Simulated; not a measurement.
Abstraction of H: C2H4O2 + C3H7S → C2H3O2 + C3H8S

Species: C2H4O2 (methyl formate) `COC=O`, singlet; C3H7S `CC(C)[S]`, doublet; C2H3O2 `CO[C]=O`, doublet; C3H8S (2-propanethiol) `CC(C)S`, singlet. A radical takes H: the energy is the difference in strength between the C–H bond broken and the S–H bond made.

Shapes, held fixed at every level: PBE0-D4/def2-TZVP. Flexible molecules stand in one conformer, not always the lowest. Programs: an electronic-structure code. The zero-point and thermal change to 298 K, harmonic and unscaled (PBE0-D4/def2-TZVP), is -6.9 kJ/mol.

```json
{"level": "SPW92/def2-TZVPP", "kind": "LDA", "ΔH(298 K) (kJ/mol)": "+38.7", "less CCSD(T)/CBS estimate": "-9.2", "core time (sum over the molecules)": "33 s"}
{"level": "PBE-D4/def2-TZVPP", "kind": "GGA", "ΔH(298 K) (kJ/mol)": "+39.4", "less CCSD(T)/CBS estimate": "-8.5", "core time (sum over the molecules)": "62 s"}
{"level": "BHLYP-D4/def2-TZVPP", "kind": "global hybrid", "ΔH(298 K) (kJ/mol)": "+56.2", "less CCSD(T)/CBS estimate": "+8.3", "core time (sum over the molecules)": "82 s"}
{"level": "PBE0-D4/def2-TZVPP", "kind": "global hybrid", "ΔH(298 K) (kJ/mol)": "+46.3", "less CCSD(T)/CBS estimate": "-1.6", "core time (sum over the molecules)": "79 s"}
{"level": "r2SCAN0-D4/def2-TZVPP", "kind": "global hybrid", "ΔH(298 K) (kJ/mol)": "+46.5", "less CCSD(T)/CBS estimate": "-1.4", "core time (sum over the molecules)": "2.2 min"}
{"level": "B2PLYP/def2-TZVPP", "kind": "double hybrid", "ΔH(298 K) (kJ/mol)": "+48.2", "less CCSD(T)/CBS estimate": "+0.3", "core time (sum over the molecules)": "1.7 min"}
{"level": "MP2/def2-TZVPP", "kind": "perturbation theory", "ΔH(298 K) (kJ/mol)": "+48.7", "less CCSD(T)/CBS estimate": "+0.8", "core time (sum over the molecules)": "–"}
{"level": "CCSD(T)/CBS estimate", "kind": "coupled cluster or CI", "ΔH(298 K) (kJ/mol)": "+47.9", "less CCSD(T)/CBS estimate": "0.0", "core time (sum over the molecules)": "1.5 h"}
```

The highest level, CCSD(T)/CBS estimate, gives ΔH(298 K) = +47.9 kJ/mol; the levels span +38.7 to +56.2. The column of differences is taken from that level and isn't an error. No measured value is set beside it here. Open shells run unrestricted unless RO is named. The CBS estimate extrapolates MP2 from def2-TZVPP and def2-QZVPP and adds CCSD(T) − MP2 in the triple-zeta set, cores frozen. Core time is wall time times threads, on shared x86 and Arm servers, and rough.

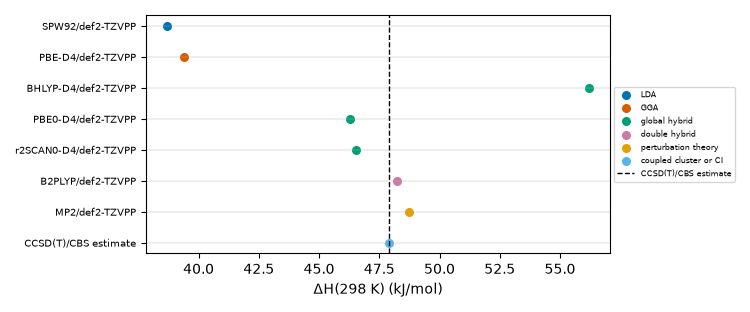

The values of the table, level by level.

Timing: 32 of the runs behind this (inputs of 7 to 12 atoms) took 0.85 s to 18 min of wall time each (median 6.3 s), on 2 to 4 threads of Arm Neoverse V1 (where recorded). Of these: PBE-D4/def2-TZVPP single point (4 runs), 1.6 to 11 s each; PBE0-D4/def2-TZVPP single point (4 runs), 1.7 to 14 s each; BHLYP-D4/def2-TZVPP single point (4 runs), 1.8 to 15 s each; r2SCAN0-D4/def2-TZVPP single point (4 runs), 2.8 to 23 s each; PBE0-D4/def2-TZVP vibrational analysis (4 runs), 68 s to 2.8 min each; CCSD(T)/def2-TZVPP single point (4 runs), 41 s to 18 min each. Launch command of the longest: `dft run in.yaml --threads 4 --pin off --events-out ev --progress --plain --max-ram 10444MiB`. Each time covers all that its run computed. Some hosts were shared, and the program was a development build.
